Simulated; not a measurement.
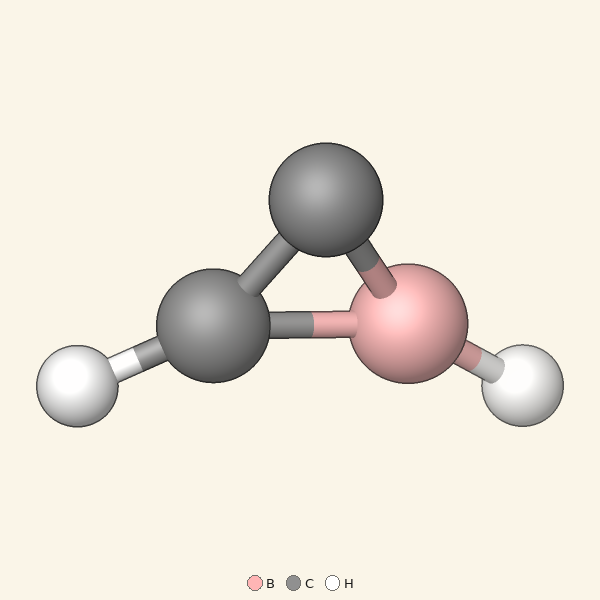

The species is neutral and a spin doublet. Computed geometry: PBE0-D4/def2-TZVP optimisation. No frequency run is at hand to confirm it as a minimum. Properties computed with UKS PBE0-D4/def2-TZVPP.

Predict the main results.

The species is C2H2B.
- HOMO energy (Kohn–Sham orbital): −6.83 eV
- ⟨S²⟩ of the determinant: 0.755

Time and hardware: the PBE0-D4/def2-TZVPP run behind this (5 atoms in its input) took 1.3 s of wall time on 2 threads of Arm Neoverse V2. The host was shared with other jobs. The program was a development build.
